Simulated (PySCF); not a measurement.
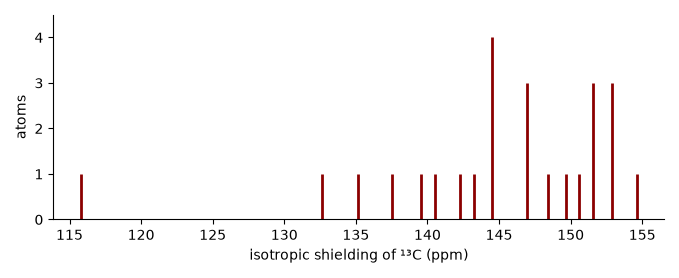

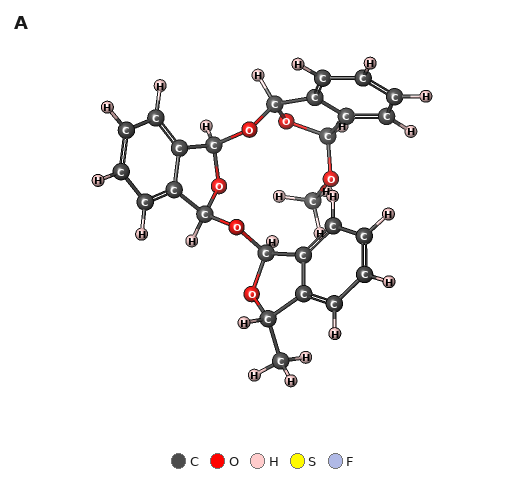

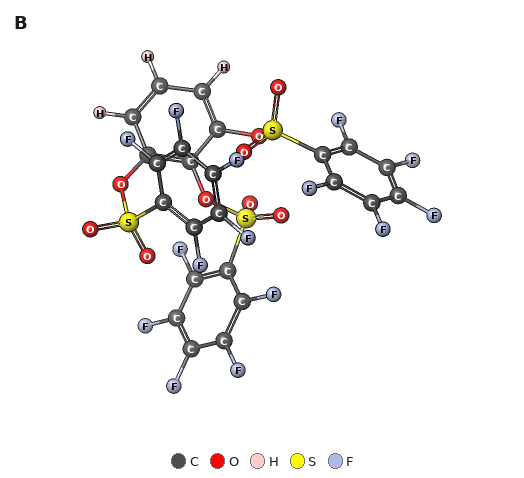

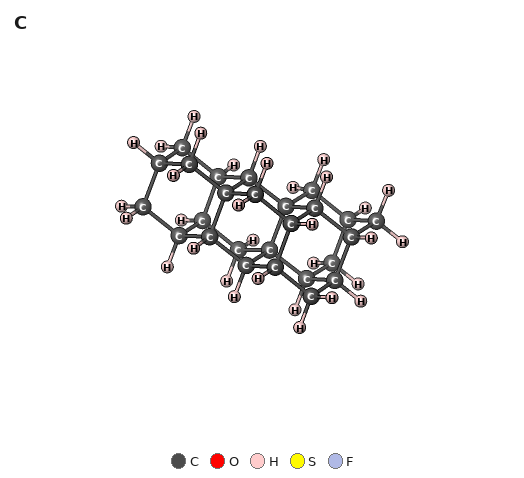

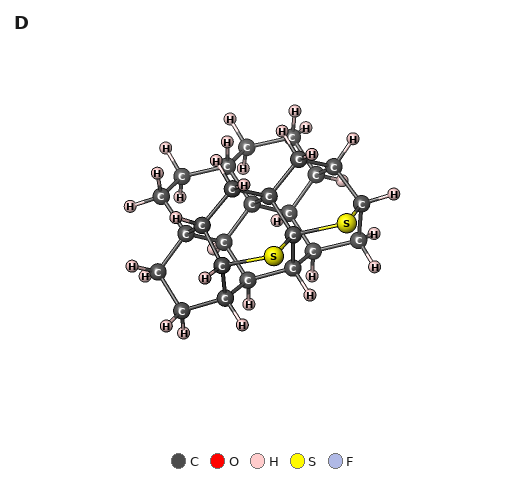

The sticks are computed shieldings of one of the molecules, for one fixed geometry (GFN2-xTB) without averaging over rotations. Low shielding means a high chemical shift. Method: GIAO KT3/pcSseg-1 NMR shielding, non-relativistic, gas phase (PySCF 2.14.0).

**Match the spectrum to a structure.**

D, `C1C[C@@]23CC[C@@H]4CC[C@H]5[C@H]6C[C@]78C[C@@H]2[C@@H]2S[C@]79S[C@H]6C[C@H]6[C@@H]9[C@@H]([C@H]12)[C@@H]3[C@@]48[C@@H]56`. Its 25 C atoms give lines at 115.8, 132.6, 135.2, 137.5, 139.5, 140.5, 142.3, 143.3, 144.5 (4 atoms), 146.9 (3 atoms), 148.4, 149.7, 150.6, 151.5 (3 atoms), 152.9 (3 atoms), 154.6 ppm.

Cost: 4 timed runs behind this (KT3/pcSseg-1 NMR shielding; inputs of 54 to 58 atoms) took 43 to 85 s of wall time each, on 2 to 4 threads of various AMD EPYC and Arm Neoverse processors. The hosts were shared with other jobs, which can slow a run.
